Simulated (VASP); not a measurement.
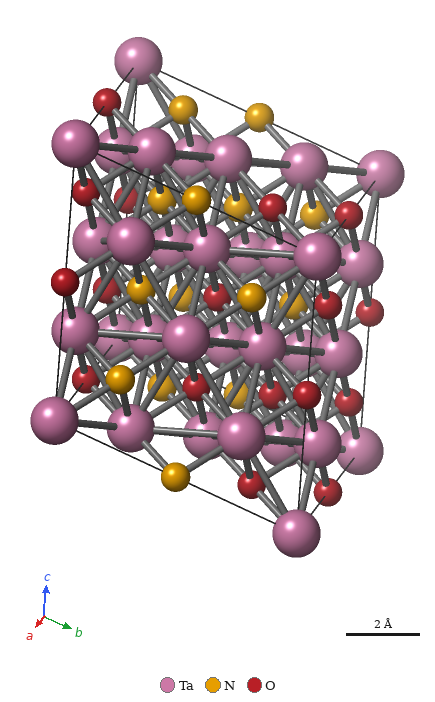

Fig. 1: The input geometry (ball-and-stick view of the cell of the calculation, seen slightly off an axis).

Run report: Ta2NO, geometry relaxation (part 1 of 5)

- system: Ta2NO (defect cell, 32 atoms in the cell)
- method: Kohn-Sham DFT of a periodic cell, PBE, VASP PAW PBE potentials, recommended (VASP 6.6.1)

The run did not end well.

## OSZICAR
```
N       E                     dE             d eps       ncg     rms          rms(c)
DAV:   1     0.317799629807E+04    0.31780E+04   -0.15639E+05 19908   0.200E+03
DAV:   2     0.328930346415E+00   -0.31777E+04   -0.30716E+04 20434   0.587E+02
DAV:   3    -0.346127256290E+03   -0.34646E+03   -0.33618E+03 23720   0.172E+02
DAV:   4    -0.361899900792E+03   -0.15773E+02   -0.14995E+02 24272   0.313E+01
DAV:   5    -0.362565933831E+03   -0.66603E+00   -0.64410E+00 24392   0.477E+00    0.892E+01
RMM:   6    -0.321923773058E+03    0.40642E+02   -0.20663E+02 23760   0.291E+01    0.427E+01
RMM:   7    -0.322398204200E+03   -0.47443E+00   -0.25456E+01 23150   0.123E+01    0.198E+01
RMM:   8    -0.322451640725E+03   -0.53437E-01   -0.51571E+00 22629   0.489E+00    0.230E+00
RMM:   9    -0.322410764630E+03    0.40876E-01   -0.11886E+00 24737   0.213E+00    0.857E-01
RMM:  10    -0.322430235046E+03   -0.19470E-01   -0.33648E-01 25132   0.943E-01    0.440E-01
RMM:  11    -0.322432140987E+03   -0.19059E-02   -0.62411E-02 23651   0.456E-01    0.239E-01
RMM:  12    -0.322433785719E+03   -0.16447E-02   -0.27785E-02 25020   0.228E-01    0.114E-01
RMM:  13    -0.322434608283E+03   -0.82256E-03   -0.10343E-02 23903   0.126E-01    0.654E-02
RMM:  14    -0.322435044854E+03   -0.43657E-03   -0.50124E-03 25706   0.624E-02    0.377E-02
RMM:  15    -0.322435207323E+03   -0.16247E-03   -0.20126E-03 23469   0.365E-02    0.799E-03
RMM:  16    -0.322435324166E+03   -0.11684E-03   -0.12131E-03 23927   0.191E-02    0.560E-03
RMM:  17    -0.322435372462E+03   -0.48296E-04   -0.50140E-04 17369   0.109E-02    0.312E-03
RMM:  18    -0.322435403123E+03   -0.30662E-04   -0.31269E-04 16093   0.708E-03    0.232E-03
RMM:  19    -0.322435416500E+03   -0.13377E-04   -0.13468E-04 14114   0.458E-03    0.601E-04
RMM:  20    -0.322435425015E+03   -0.85150E-05   -0.86359E-05 12506   0.275E-03    0.581E-04
RMM:  21    -0.322435428437E+03   -0.34213E-05   -0.34872E-05  8062   0.187E-03    0.689E-04
RMM:  22    -0.322435430635E+03   -0.21986E-05   -0.22143E-05  7398   0.141E-03    0.121E-03
RMM:  23    -0.322435431223E+03   -0.58742E-06   -0.64347E-06  5962   0.114E-03
   1 F= -.32243543E+03 E0= -.32243611E+03  d E =-.322435E+03
       N       E                     dE             d eps       ncg     rms          rms(c)
DAV:   1    -0.334397228444E+03   -0.11962E+02   -0.66369E+02 20958   0.995E+01    0.342E+01
RMM:   2    -0.324027371622E+03    0.10370E+02   -0.38059E+01 21574   0.195E+01    0.152E+01
RMM:   3    -0.322025361968E+03    0.20020E+01   -0.17300E+01 20009   0.118E+01    0.257E+00
RMM:   4    -0.322228097800E+03   -0.20274E+00   -0.25951E+00 23146   0.464E+00    0.145E+00
RMM:   5    -0.322246303281E+03   -0.18205E-01   -0.49250E-01 24462   0.173E+00    0.988E-01
RMM:   6    -0.322261762592E+03   -0.15459E-01   -0.14655E-01 26694   0.853E-01    0.746E-01
RMM:   7    -0.322268596333E+03   -0.68337E-02   -0.47333E-02 22963   0.461E-01    0.320E-01
RMM:   8    -0.322270529115E+03   -0.19328E-02   -0.20874E-02 23501   0.252E-01    0.130E-01
RMM:   9    -0.322271177994E+03   -0.64888E-03   -0.82507E-03 25843   0.137E-01    0.937E-02
RMM:  10    -0.322271501295E+03   -0.32330E-03   -0.39304E-03 25499   0.754E-02    0.559E-02
RMM:  11    -0.322271663097E+03   -0.16180E-03   -0.17516E-03 25274   0.413E-02    0.291E-02
RMM:  12    -0.322271749858E+03   -0.86761E-04   -0.93438E-04 24314   0.228E-02    0.107E-02
RMM:  13    -0.322271795096E+03   -0.45237E-04   -0.43688E-04 23301   0.137E-02    0.670E-03
RMM:  14    -0.322271820221E+03   -0.25126E-04   -0.25280E-04 15947   0.792E-03    0.276E-03
RMM:  15    -0.322271831796E+03   -0.11575E-04   -0.11812E-04 14576   0.469E-03    0.152E-03
RMM:  16    -0.322271838790E+03   -0.69934E-05   -0.72509E-05 14118   0.296E-03    0.100E-03
RMM:  17    -0.322271842200E+03   -0.34107E-05   -0.32481E-05 11705   0.196E-03    0.356E-04
RMM:  18    -0.322271844243E+03   -0.20421E-05   -0.19733E-05  6619   0.136E-03    0.245E-04
RMM:  19    -0.322271845028E+03   -0.78587E-06   -0.77430E-06  6731   0.114E-03
   2 F= -.32227185E+03 E0= -.32227732E+03  d E =0.163586E+00
       N       E                     dE             d eps       ncg     rms          rms(c)
DAV:   1    -0.326520475937E+03   -0.42486E+01   -0.17792E+02 20332   0.485E+01    0.186E+01
RMM:   2    -0.323726256942E+03    0.27942E+01   -0.11184E+01 21499   0.106E+01    0.801E+00
RMM:   3    -0.323106786616E+03    0.61947E+00   -0.48641E+00 19984   0.655E+00    0.177E+00
RMM:   4    -0.323163019911E+03   -0.56233E-01   -0.68858E-01 22765   0.263E+00    0.787E-01
RMM:   5    -0.323174387325E+03   -0.11367E-01   -0.13593E-01 23049   0.960E-01    0.576E-01
RMM:   6    -0.323177856190E+03   -0.34689E-02   -0.37802E-02 26420   0.493E-01    0.397E-01
RMM:   7    -0.323179871955E+03   -0.20158E-02   -0.13198E-02 23312   0.255E-01    0.160E-01
RMM:   8    -0.323180028991E+03   -0.15704E-03   -0.48447E-03 23280   0.144E-01    0.657E-02
RMM:   9    -0.323180218604E+03   -0.18961E-03   -0.22247E-03 24682   0.783E-02    0.533E-02
RMM:  10    -0.323180250244E+03   -0.31640E-04   -0.72711E-04 23571   0.421E-02    0.300E-02
RMM:  11    -0.323180280134E+03   -0.29890E-04   -0.35933E-04 23353   0.239E-02    0.122E-02
RMM:  12    -0.323180292685E+03   -0.12551E-04   -0.14803E-04 22848   0.122E-02    0.611E-03
RMM:  13    -0.323180299299E+03   -0.66141E-05   -0.80356E-05 16120   0.652E-03    0.494E-03
RMM:  14    -0.323180302188E+03   -0.28888E-05   -0.36313E-05 15433   0.440E-03    0.108E-03
RMM:  15    -0.323180304150E+03   -0.19622E-05   -0.19389E-05 13401   0.253E-03    0.842E-04
RMM:  16    -0.323180305050E+03   -0.89950E-06   -0.90792E-06 10407   0.142E-03
   3 F= -.32318031E+03 E0= -.32318608E+03  d E =-.744874E+00
       N       E                     dE             d eps       ncg     rms          rms(c)
DAV:   1    -0.322248075228E+03    0.93223E+00   -0.12825E+02 19908   0.366E+01    0.338E+00
RMM:   2    -0.323298689812E+03   -0.10506E+01   -0.11538E+01 22709   0.111E+01    0.177E+00
RMM:   3    -0.323596981533E+03   -0.29829E+00   -0.28586E+00 22957   0.418E+00    0.112E+00
RMM:   4    -0.323613286563E+03   -0.16305E-01   -0.39553E-01 25457   0.147E+00    0.850E-01
RMM:   5    -0.323608374564E+03    0.49120E-02   -0.11980E-01 22587   0.823E-01    0.334E-01
RMM:   6    -0.323610974477E+03   -0.25999E-02   -0.37198E-02 24239   0.386E-01    0.228E-01
RMM:   7    -0.323611697222E+03   -0.72274E-03   -0.11532E-02 24707   0.184E-01    0.158E-01
RMM:   8    -0.323612153732E+03   -0.45651E-03   -0.47814E-03 25856   0.101E-01    0.789E-02
RMM:   9    -0.323612286812E+03   -0.13308E-03   -0.20202E-03 23563   0.590E-02    0.375E-02
RMM:  10    -0.323612384698E+03   -0.97886E-04   -0.10594E-03 24516   0.359E-02    0.162E-02
RMM:  11    -0.323612421278E+03   -0.36580E-04   -0.41117E-04 22525   0.183E-02    0.878E-03
RMM:  12    -0.323612441585E+03   -0.20307E-04   -0.21918E-04 20880   0.121E-02    0.511E-03
RMM:  13    -0.323612451036E+03   -0.94511E-05   -0.10110E-04 16476   0.739E-03    0.365E-03
RMM:  14    -0.323612455851E+03   -0.48142E-05   -0.54453E-05 14395   0.411E-03    0.116E-03
RMM:  15    -0.323612458235E+03   -0.23840E-05   -0.24757E-05 13418   0.264E-03    0.952E-04
RMM:  16    -0.323612459490E+03   -0.12550E-05   -0.13097E-05 11293   0.159E-03    0.780E-04
RMM:  17    -0.323612460039E+03   -0.54906E-06   -0.58106E-06  6872   0.109E-03
   4 F= -.32361246E+03 E0= -.32361475E+03  d E =-.432155E+00
       N       E                     dE             d eps       ncg     rms          rms(c)
DAV:   1    -0.322969878281E+03    0.64258E+00   -0.67680E+01 20220   0.267E+01    0.276E+00
RMM:   2    -0.323535071165E+03   -0.56519E+00   -0.62151E+00 22770   0.817E+00    0.146E+00
RMM:   3    -0.323694903667E+03   -0.15983E+00   -0.15252E+00 22934   0.307E+00    0.934E-01
RMM:   4    -0.323701994820E+03   -0.70912E-02   -0.20948E-01 25542   0.108E+00    0.661E-01
RMM:   5    -0.323700152840E+03    0.18420E-02   -0.65701E-02 22634   0.612E-01    0.250E-01
RMM:   6    -0.323701355349E+03   -0.12025E-02   -0.19436E-02 24966   0.281E-01    0.176E-01
RMM:   7    -0.323701738748E+03   -0.38340E-03   -0.65120E-03 24063   0.141E-01    0.123E-01
RMM:   8    -0.323701972557E+03   -0.23381E-03   -0.25250E-03 26206   0.777E-02    0.620E-02
RMM:   9    -0.323702028230E+03   -0.55673E-04   -0.10706E-03 23271   0.447E-02    0.320E-02
RMM:  10    -0.323702079083E+03   -0.50853E-04   -0.57458E-04 23372   0.293E-02    0.138E-02
RMM:  11    -0.323702096787E+03   -0.17704E-04   -0.21031E-04 22146   0.153E-02    0.712E-03
RMM:  12    -0.323702106313E+03   -0.95256E-05   -0.10902E-04 18829   0.926E-03    0.348E-03
RMM:  13    -0.323702111020E+03   -0.47066E-05   -0.50064E-05 16315   0.573E-03    0.372E-03
RMM:  14    -0.323702112997E+03   -0.19776E-05   -0.24960E-05 13712   0.313E-03    0.172E-03
RMM:  15    -0.323702114021E+03   -0.10240E-05   -0.11575E-05 13448   0.223E-03    0.587E-04
RMM:  16    -0.323702114543E+03   -0.52157E-06   -0.56836E-06  9809   0.149E-03
   5 F= -.32370211E+03 E0= -.32370305E+03  d E =-.521809E+00
       N       E                     dE             d eps       ncg     rms          rms(c)
DAV:   1    -0.323708865646E+03   -0.67516E-02   -0.67868E+01 20284   0.281E+01    0.568E+00
RMM:   2    -0.323745824587E+03   -0.36959E-01   -0.48055E+00 22438   0.713E+00    0.251E+00
RMM:   3    -0.323787748319E+03   -0.41924E-01   -0.14058E+00 22192   0.327E+00    0.820E-01
RMM:   4    -0.323801570148E+03   -0.13822E-01   -0.26779E-01 25476   0.135E+00    0.518E-01
RMM:   5    -0.323801647062E+03   -0.76914E-04   -0.63480E-02 23233   0.631E-01    0.308E-01
RMM:   6    -0.323802560637E+03   -0.91358E-03   -0.18981E-02 25005   0.304E-01    0.234E-01
RMM:   7    -0.323803345261E+03   -0.78462E-03   -0.80588E-03 23697   0.174E-01    0.193E-01
RMM:   8    -0.323803210032E+03    0.13523E-03   -0.25316E-03 22622   0.963E-02    0.874E-02
RMM:   9    -0.323803259563E+03   -0.49531E-04   -0.17306E-03 22935   0.672E-02    0.364E-02
RMM:  10    -0.323803303938E+03   -0.44374E-04   -0.55379E-04 27295   0.337E-02    0.261E-02
RMM:  11    -0.323803311636E+03   -0.76981E-05   -0.23926E-04 23081   0.196E-02    0.106E-02
RMM:  12    -0.323803319609E+03   -0.79736E-05   -0.95434E-05 19693   0.106E-02    0.569E-03
RMM:  13    -0.323803323712E+03   -0.41029E-05   -0.45461E-05 14830   0.512E-03    0.234E-03
RMM:  14    -0.323803326040E+03   -0.23278E-05   -0.20503E-05 14076   0.298E-03    0.942E-04
RMM:  15    -0.323803327123E+03   -0.10828E-05   -0.10179E-05 13007   0.173E-03    0.736E-04
RMM:  16    -0.323803327633E+03   -0.51010E-06   -0.47176E-06  7743   0.111E-03
   6 F= -.32380333E+03 E0= -.32380362E+03  d E =-.101213E+00
       N       E                     dE             d eps       ncg     rms          rms(c)
DAV:   1    -0.323801613229E+03    0.17139E-02   -0.27851E+00 22648   0.564E+00    0.114E+00
RMM:   2    -0.323804101602E+03   -0.24884E-02   -0.20537E-01 22433   0.147E+00    0.503E-01
RMM:   3    -0.323805963235E+03   -0.18616E-02   -0.59430E-02 22266   0.671E-01    0.179E-01
RMM:   4    -0.323806386695E+03   -0.42346E-03   -0.11357E-02 25571   0.276E-01    0.115E-01
RMM:   5    -0.323806378713E+03    0.79820E-05   -0.28711E-03 23184   0.135E-01    0.678E-02
RMM:   6    -0.323806408137E+03   -0.29424E-04   -0.85064E-04 24829   0.647E-02    0.516E-02
```

## Parts of OUTCAR
```
PREC = Accurate
   ENCUT = 600
   EDIFF = 1E-6
   ISMEAR = 1
   LREAL = F
   LASPH = T
   NELM = 80
   ISIF = 3
   GGA = PE
   IBRION = 2
   NSW = 60
   EDIFFG = -0.02

 ion  position               nearest neighbor table
   1  0.000  0.250  0.750-  19 2.20  20 2.20  22 2.20  23 2.20  30 2.20  32 2.20  12 3.11  13 3.11
                            16 3.11   2 3.11   4 3.11   5 3.11   6 3.11   7 3.11   9 3.11  15 3.11
   2  0.000  0.500  0.500-  18 2.20  19 2.20  21 2.20  23 2.20  24 2.20  27 2.20   9 3.11  12 3.11
                            14 3.11   1 3.11   3 3.11   4 3.11   6 3.11   7 3.11   8 3.11  16 3.11
   3  0.000  0.750  0.250-  20 2.20  24 2.20  27 2.20  29 2.20  31 2.20  32 2.20  10 3.11  14 3.11
                            15 3.11   2 3.11   4 3.11   5 3.11   6 3.11   7 3.11   9 3.11  12 3.11
   4  0.250  0.000  0.750-  17 2.20  21 2.20  22 2.20  24 2.20  26 2.20  32 2.20  11 3.11  13 3.11
                            16 3.11   1 3.11   5 3.11   6 3.11   8 3.11   9 3.11  10 3.11   3 3.11
   5  0.000  0.000  0.000-  18 2.20  21 2.20  22 2.20  29 2.20  30 2.20  31 2.20  11 3.11  15 3.11
                            16 3.11   1 3.11   3 3.11   4 3.11   6 3.11   7 3.11   9 3.11  14 3.11
   6  0.250  0.250  0.500-  17 2.20  18 2.20  23 2.20  28 2.20  31 2.20  32 2.20  11 3.11  12 3.11
                            13 3.11   1 3.11   2 3.11   4 3.11   7 3.11   8 3.11  10 3.11   5 3.11
   7  0.250  0.500  0.250-  18 2.20  20 2.20  22 2.20  24 2.20  25 2.20  28 2.20  11 3.11  13 3.11
                            14 3.11   2 3.11   3 3.11   6 3.11   8 3.11   9 3.11  10 3.11   1 3.11
   8  0.500  0.750  0.750-  23 2.20  24 2.20  26 2.20  28 2.20  29 2.20  30 2.20  14 3.11  15 3.11
                            16 3.11   4 3.11   5 3.11   9 3.11  10 3.11  12 3.11  13 3.11   7 3.11
   9  0.250  0.750  0.000-  20 2.20  21 2.20  23 2.20  25 2.20  26 2.20  31 2.20  11 3.11  13 3.11
                            15 3.11   3 3.11   4 3.11   5 3.11   7 3.11   8 3.11  10 3.11   2 3.11
  10  0.500  0.000  0.500-  17 2.20  19 2.20  24 2.20  25 2.20  30 2.20  31 2.20  14 3.11  15 3.11
                            16 3.11   1 3.11   4 3.11   6 3.11   8 3.11  11 3.11  12 3.11   9 3.11
  11  0.500  0.250  0.250-  19 2.20  22 2.20  26 2.20  27 2.20  28 2.20  31 2.20  14 3.11  15 3.11
                            16 3.11   2 3.11   6 3.11   7 3.11  10 3.11  12 3.11  13 3.11   4 3.11
  12  0.750  0.500  0.750-  17 2.20  19 2.20  20 2.20  21 2.20  28 2.20  29 2.20  13 3.11  14 3.11
                            16 3.11   1 3.11   2 3.11   3 3.11   5 3.11   8 3.11   9 3.11  11 3.11
  13  0.500  0.500  0.000-  17 2.20  22 2.20  23 2.20  25 2.20  27 2.20  29 2.20  14 3.11  15 3.11
                            16 3.11   3 3.11   7 3.11   8 3.11   9 3.11  11 3.11  12 3.11   6 3.11
  14  0.750  0.750  0.500-  21 2.20  25 2.20  27 2.20  28 2.20  30 2.20  32 2.20  10 3.11  12 3.11
                            15 3.11   1 3.11   2 3.11   3 3.11   4 3.11   5 3.11   8 3.11  13 3.11
  15  0.750  0.000  0.250-  18 2.20  19 2.20  25 2.20  26 2.20  29 2.20  32 2.20  11 3.11  14 3.11
                            16 3.11   1 3.11   2 3.11   3 3.11   5 3.11   6 3.11  10 3.11   8 3.11
  16  0.750  0.250  0.000-  17 2.20  18 2.20  20 2.20  26 2.20  27 2.20  30 2.20  12 3.11  13 3.11
                            15 3.11   1 3.11   2 3.11   3 3.11   5 3.11   7 3.11  11 3.11  10 3.11
  17  0.500  0.250  0.750-   4 2.20   6 2.20  10 2.20  12 2.20  13 2.20  16 2.20
  18  0.000  0.250  0.250-   2 2.20   5 2.20   6 2.20   7 2.20  15 2.20  16 2.20
  19  0.750  0.250  0.500-   1 2.20   2 2.20  10 2.20  11 2.20  12 2.20  15 2.20
  20  0.000  0.500  0.000-   1 2.20   3 2.20   7 2.20   9 2.20  12 2.20  16 2.20
  21  0.000  0.750  0.750-   2 2.20   4 2.20   5 2.20   9 2.20  12 2.20  14 2.20
  22  0.250  0.250  0.000-   1 2.20   4 2.20   5 2.20   7 2.20  11 2.20  13 2.20
  23  0.250  0.500  0.750-   1 2.20   2 2.20   6 2.20   8 2.20   9 2.20  13 2.20
  24  0.250  0.750  0.500-   2 2.20   3 2.20   4 2.20   7 2.20   8 2.20  10 2.20
  25  0.500  0.750  0.250-   7 2.20   9 2.20  10 2.20  13 2.20  14 2.20  15 2.20
  26  0.500  0.000  0.000-   4 2.20   8 2.20   9 2.20  11 2.20  15 2.20  16 2.20
  27  0.750  0.500  0.250-   2 2.20   3 2.20  11 2.20  13 2.20  14 2.20  16 2.20
  28  0.500  0.500  0.500-   6 2.20   7 2.20   8 2.20  11 2.20  12 2.20  14 2.20
  29  0.750  0.750  0.000-   3 2.20   5 2.20   8 2.20  12 2.20  13 2.20  15 2.20
  30  0.750  0.000  0.750-   1 2.20   5 2.20   8 2.20  10 2.20  14 2.20  16 2.20
  31  0.250  0.000  0.250-   3 2.20   5 2.20   6 2.20   9 2.20  10 2.20  11 2.20
  32  0.000  0.000  0.500-   1 2.20   3 2.20   4 2.20   6 2.20  14 2.20  15 2.20

  LATTYP: Found a body centered cubic cell.
 ALAT       =     8.8000000000

  Lattice vectors:

 A1 = (  -4.4000000000,   4.4000000000,   4.4000000000)
 A2 = (   4.4000000000,  -4.4000000000,   4.4000000000)
 A3 = (   4.4000000000,   4.4000000000,  -4.4000000000)

Analysis of symmetry for initial positions (statically):
=====================================================================
 Subroutine PRICEL returns:
 Original cell was already a primitive cell.

 Routine SETGRP: Setting up the symmetry group for a
 body centered cubic supercell.

 Subroutine GETGRP returns: Found  1 space group operations
 (whereof  1 operations were pure point group operations)
 out of a pool of 48 trial point group operations.

The static configuration has the point symmetry C_1 .

Analysis of symmetry for dynamics (positions and initial velocities):
=====================================================================
 Subroutine PRICEL returns:
 Original cell was already a primitive cell.

 Routine SETGRP: Setting up the symmetry group for a
 body centered cubic supercell.

 Subroutine GETGRP returns: Found  1 space group operations
 (whereof  1 operations were pure point group operations)
 out of a pool of 48 trial point group operations.

The dynamic configuration has the point symmetry C_1 .

 Subroutine INISYM returns: Found  1 space group operations
 (whereof  1 operations are pure point group operations),
 and found     1 'primitive' translations

----------------------------------------------------------------------------------------

                                     Primitive cell

  volume of cell :     340.7360
```

Time and hardware: the PBE cell relaxation behind this (32 atoms in its input) was stopped at its time limit after 3.4 h of wall time on 8 MPI ranks of AMD EPYC 7R43 (Zen 3). The command was `mpirun -np 8 vasp_std > vasp.out`. The host was shared with other jobs.
